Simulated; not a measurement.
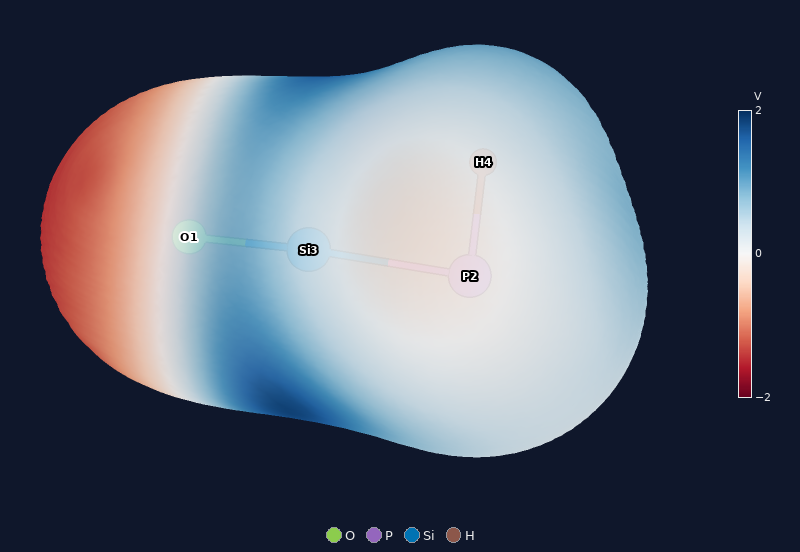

Figure. HOPSi (SMILES O=[Si]=P). The electrostatic potential painted on the density surface at 0.001 e/bohr³, seen at a tilt; the colour scale runs from red (negative) to blue (positive).

Geometry: B3LYP-D3(BJ)/6-311G**.

Method: isolated molecule in a Gaussian basis; Kohn-Sham density functional theory, functional PBE0.

Input

```
crystal:
  periodic: [false, false, false]
  atoms:
    - {symbol: O, position_ang: [-3.690778, 0.603410, -1.450649]}
    - {symbol: P, position_ang: [-0.610822, 1.851143, -0.087945]}
    - {symbol: Si, position_ang: [-2.406387, 1.125879, -0.829248]}
    - {symbol: H, position_ang: [-1.276909, 1.643678, 1.168426]}
basis:
  gaussian: {orbitals: def2-TZVPD}
total_charge: 0
hamiltonian: {xc: {name: PBE0}}
output: {forces: true, orbitals: {seedname: orbitals}}
```

Command:

```sh
dft run input.yaml --threads 1 --pin off --max-ram 2610MiB --events-out events.jsonl --progress --plain --runs-dir runs
```

Which sites attract a positive test charge, and which a negative one?

Answer. A positive charge is drawn to the negative regions and a negative charge to the positive ones. The most negative region (about −1.5 V) lies over O1, the most positive (about +1.8 V) over Si3. O1 is a likely acceptor of a hydrogen bond.

What dipole moment does the calculation give?

Answer. Its dipole moment is 2.38 D.

The run behind this (4 atoms in its input) took 8.1 s (wall time) on one thread of Intel Xeon at 2.5 GHz (Skylake/Cascade Lake). The host was shared with other jobs. The program was a development build.
